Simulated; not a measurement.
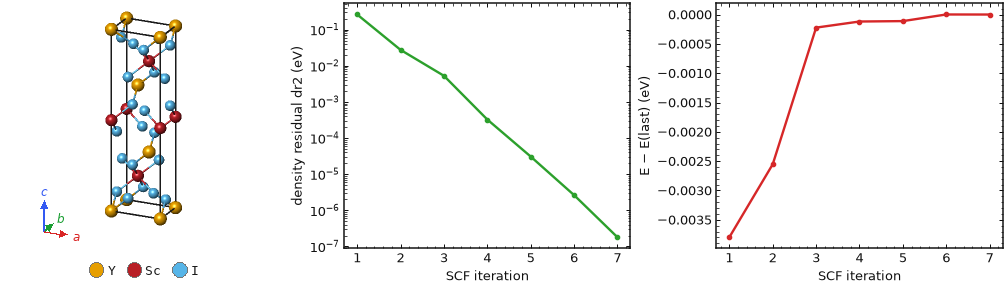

Beside the plot: the structure in its conventional cell.

The plot shows the SCF iterations of a calculation: density residual dr2, Harris–Foulkes energy less its last value. The starting density is a sum of atomic densities corrected by a trained network.

Program: an electronic-structure code.

```
crystal:
  lattice:
    - [7.2877817671, 0.0941068342, -0.0712753414]
    - [3.5640165041, 6.3563730344, 0.1313879098]
    - [0.0143513473, 4.0301578902, 6.7916295548]
  atoms:
    - { symbol: "Y", position: [0.0, 0.0, 0.0] }
    - { symbol: Sc, position: [0.5, 0.0, 0.5] }
    - { symbol: I, position: [0.741655608, 0.8327323394, 0.2557590586] }
    - { symbol: I, position: [0.258344392, 0.1672676606, 0.7442409414] }
    - { symbol: I, position: [0.5743645459, 0.5141174612, 0.7442621225] }
    - { symbol: I, position: [0.4256354541, 0.4858825388, 0.2557378775] }
    - { symbol: I, position: [0.0884713856, 0.1698198129, 0.2558043036] }
    - { symbol: I, position: [0.9115286144, 0.8301801871, 0.7441956964] }
kpoints:
  mp_grid: { grid: [6, 6, 6] }
  band_path:
    path:
      - [0.0, 0.0, 0.0]
      - [0.0, 0.0, 0.5]
      - [0.2672667929, -0.2672391761, 0.2327555158]
      - [0.2672708584, -0.4654786207, -0.2327367598]
      - [0.5000168119, 1.55801e-05, 6.9226e-06]
      - [0.3663936694, -0.3663558098, -0.3663630866]
      - [0.2672688257, -0.3663588984, 9.378e-06]
      - [1.02539e-05, -0.4999909779, 7.7487e-06]
    npoints: 1
hamiltonian:
  xc: r2scan
  dispersion: rvv10
scf:
  occupations: { method: fermi_dirac, width: 0.03 }
  n_extra_bands: 6
output:
  forces: true
  stress: true
  eigenvalues: true
```

Run as:
```bash
dft run input.yaml --threads 4 --pin off --max-ram 4608MiB --backend cpu --events-out ev --progress --plain --runs-dir out
```

Q: How did this run end?

A: It was still iterating, at step 7, when the time limit ended it. The residual is still falling at the last step (down to 1.8 × 10⁻⁷). From the first spectrum the program read the system as an insulator and chose the Resta preconditioner.

Q: What is the residual at the start and at the end?

A: It starts near 0.3 and ends near 2 × 10⁻⁷ eV.

Cost: the r2SCAN+rVV10 single point behind this (8 atoms in its input) was stopped at its time limit after 3.3 min of wall time on 4 threads of Intel Xeon at 2.5 GHz (Skylake/Cascade Lake), with a peak memory of 3.2 GiB. The host was shared, and the program was a development build.
